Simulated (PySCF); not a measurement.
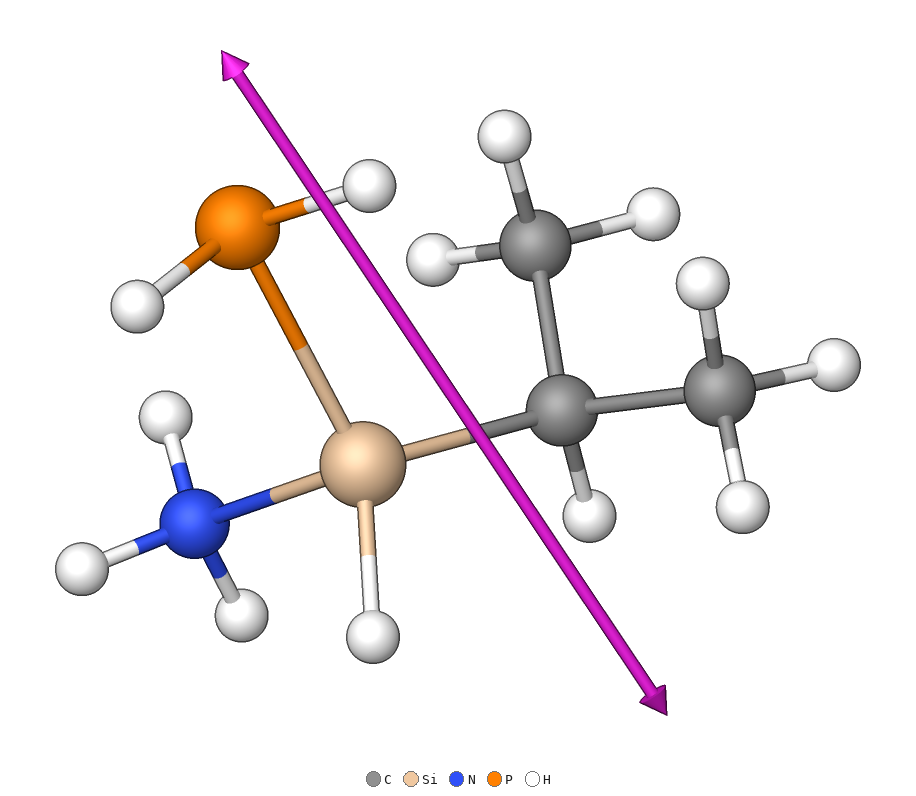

The double arrow shows the direction of the transition dipole to excited singlet state 3 (its length means nothing). State: charge +1, singlet. The computed structure is the end point of a GFN2-xTB optimisation. No frequency run is at hand to confirm it as a minimum. Level of theory: TDDFT ωB97X-D/def2-SVPD, vertical, gas phase, core orbitals frozen in the response (PySCF 2.14.0).

> Give its energy, strength and character.

6.93 eV (179 nm), oscillator strength 0.19, mainly HOMO → LUMO+1 (weight 0.60); transition dipole 2.71 D.

The geometry is semi-empirical. Around P, Si such bond lengths and angles can be off by a tenth of an ångström or more and by several degrees, and values that hang on the shape move with them.

Timing: the TDDFT wB97X-D/def2-SVPD run behind this (19 atoms in its input) took 90 s of wall time on one thread of Arm Neoverse N1, with a peak memory of 0.98 GiB. The host was shared with other jobs.
